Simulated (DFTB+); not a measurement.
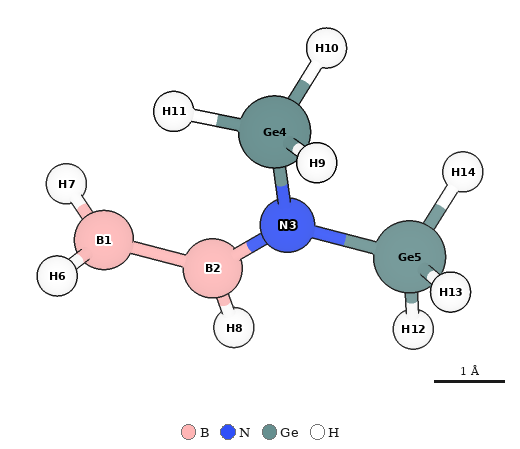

**Figure 1.** The input geometry (ball-and-stick view, seen at a tilt; atoms are numbered from 1 in the order of the input). Sticks mark near contacts. Bond lengths as drawn: B–B 1.64 Å, B–H 1.17 to 1.19 Å, B–N 1.42 Å, Ge–H 1.50 to 1.51 Å and Ge–N 1.84 to 1.85 Å.

Ge2B2NH9: geometry relaxation

- system: Ge2B2NH9
- method: GFN2-xTB, R-SCC, dispersion built in (DFTB+ 25.1)

The geometry comes from this level: GFN2-xTB.

### Log
```
|  DFTB+ development version (commit: a23bfb2)

Reading input file 'dftb_in.hsd'
Parser version: 14

--------------------------------------------------------------------------------
WARNING!
-> This driver is deprecated and will be removed in future versions.
Please use the GeometryOptimisation driver instead.
Path: dftbplusinput/Driver/gDIIS
Line: 5-10 (File: dftb_in.hsd)

Processed input in HSD format written to 'dftb_pin.hsd'

Starting initialization...
--------------------------------------------------------------------------------
OpenMP threads:              1
Chosen random seed:          9293375
Current stacksize:           unlimited
Mode:                        Modified gDIIS relaxation
WARNING!
-> This geometry optimisation method requires force related energies for accurate minimisation.
Self consistent charges:     Yes
SCC-tolerance:                 0.100000E-04
Max. scc iterations:                    100
Shell resolved Hubbard:      Yes
Spin polarisation:           No
Nr. of up electrons:            14.000000
Nr. of down electrons:          14.000000
Periodic boundaries:         No
Electronic solver:           Relatively robust
Mixer:                       Broyden mixer
Mixing parameter:                  0.200000
Nr. of chrg. vec. in memory:            100
Max. SCC-cycles:                        100
Nr. of moved atoms:                      14
Max. nr. of geometry steps:             100
Force tolerance:               0.100000E-02
tblite library version:      0.3.0
-> parametrization:          GFN2-xTB
-> repulsion:                Yes
-> dispersion:               Yes
-> halogen bonding:          No
-> electrostatics:           Yes
   -> isotropic:             Yes
   -> anisotropic:           Yes
   -> third-order:           Yes
Electronic temperature:              0.950045E-03 H      0.258520E-01 eV
Initial charges:             Set automatically (system chrg:   0.000E+00)
Included shells:             B:  s, p
                             N:  s, p
                            Ge:  s, p, d
                             H:  s
Extra options:
                             Mulliken analysis
Force type                   original

--------------------------------------------------------------------------------

***  Geometry step: 0

 iSCC Total electronic   Diff electronic      SCC error
    1   -0.13809213E+02    0.00000000E+00    0.18356702E+01
    2   -0.13895827E+02   -0.13809213E+02    0.12445158E+01
    3   -0.13898293E+02   -0.86613787E-01    0.47047731E+00
    4   -0.13917244E+02   -0.24657813E-02    0.19096429E+00
    5   -0.13918817E+02   -0.18951172E-01    0.95924973E-01
    6   -0.13920105E+02   -0.15727429E-02    0.38239257E-01
    7   -0.13920455E+02   -0.12883782E-02    0.21526484E-01
    8   -0.13920637E+02   -0.34970882E-03    0.10674366E-01
    9   -0.13920719E+02   -0.18240602E-03    0.56952682E-02
   10   -0.13920689E+02   -0.81817032E-04    0.14465351E-02
   11   -0.13920739E+02    0.30289482E-04    0.25577849E-02
   12   -0.13920731E+02   -0.50256107E-04    0.15892325E-02
   13   -0.13920721E+02    0.78917180E-05    0.42253933E-03
   14   -0.13920716E+02    0.10697828E-04    0.86310561E-04
   15   -0.13920716E+02    0.49998575E-05    0.33169861E-04
   16   -0.13920717E+02   -0.71923133E-06    0.46438062E-04
   17   -0.13920716E+02   -0.54773629E-06    0.10571668E-04
   18   -0.13920716E+02    0.46028062E-06    0.30836414E-05

Total Energy:                      -13.8216063143 H         -376.1050 eV
Extrapolated to 0K:                -13.8216063143 H         -376.1050 eV
Total Mermin free energy:          -13.8216063143 H         -376.1050 eV
Force related energy:              -13.8216063143 H         -376.1050 eV

Maximal force component:             0.145334E-03
Averaged force norm:                 0.813802E-04

Geometry converged

--------------------------------------------------------------------------------
--------------------------------------------------------------------------------
SCC                                    +       0.01 ( 78.3%)       0.03 ( 90.9%)
--------------------------------------------------------------------------------
Missing                                +       0.00 ( 21.7%)       0.00 (  9.1%)
Total                                  =       0.01 (100.0%)       0.03 (100.0%)
--------------------------------------------------------------------------------
```

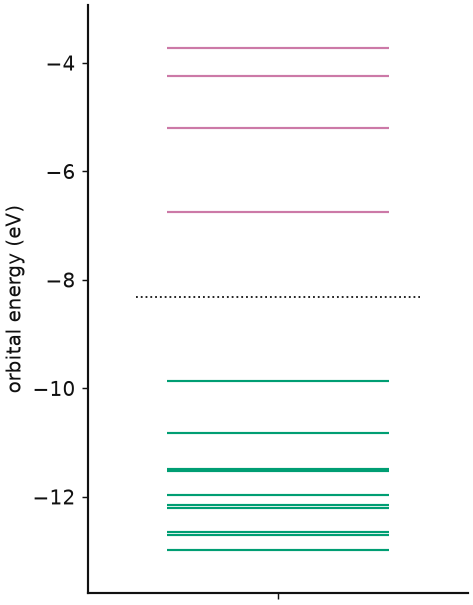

**Figure 2.** Orbital energies near the frontier; the dotted line parts filled from empty levels, and levels within 0.02 eV of each other stand side by side. Highest filled −9.87 eV, lowest empty −6.76 eV, 3.11 eV apart.

The run was set up as follows.

### The input (dftb_in.hsd)
```
Geometry = GenFormat {
  <<< "geo.gen"
}

Driver = gDIIS {
  MovedAtoms = 1:-1
  MaxForceComponent = 0.001
  MaxSteps = 100
  AppendGeometries = Yes
}

Hamiltonian = xTB {
  Method = "GFN2-xTB"
}

Analysis {
  PrintForces = Yes
}

Options {
  WriteResultsTag = Yes
}

InputVersion = 25.1
```

### File geo.gen
```
14 C
B N Ge H
   1  1     -2.429470      0.412650      0.374560
   2  1     -1.197290     -0.644770      0.125500
   3  2      0.151510     -0.247970     -0.040940
   4  3      0.732410      1.496140      0.011180
   5  3      1.530980     -1.440640     -0.328490
   6  4     -2.777490      0.741290      1.447470
   7  4     -3.052970      0.870100     -0.510190
   8  4     -1.389320     -1.815850      0.066490
   9  4      1.751580      1.640810      1.109350
  10  4      1.404150      1.830530     -1.293510
  11  4     -0.448390      2.382850      0.253620
  12  4      0.954720     -2.816900     -0.425350
  13  4      2.517350     -1.345510      0.804720
  14  4      2.252240     -1.062720     -1.594410
```

Run as:
```bash
dftb+ > dftb.out
```

### Key numbers

```tsv
quantity	value
outcome	converged
Mermin free energy	−13.821606 hartree
basis functions	39
largest force	0.008 eV/Å
HOMO	−9.87 eV
LUMO	−6.76 eV
dipole moment	0.92 D
hardware	1 thread of AMD EPYC (Zen 5), 32 GiB of memory available, shared host
peak memory	0.073 GiB
```

Settings chosen away from the usual ones: optimiser.

Timing: the DFTB+ run behind this (14 atoms in its input) needed 0.06 s (wall time) on one thread of AMD EPYC 9R45 (Zen 5). The machine was shared, so the time is rough.
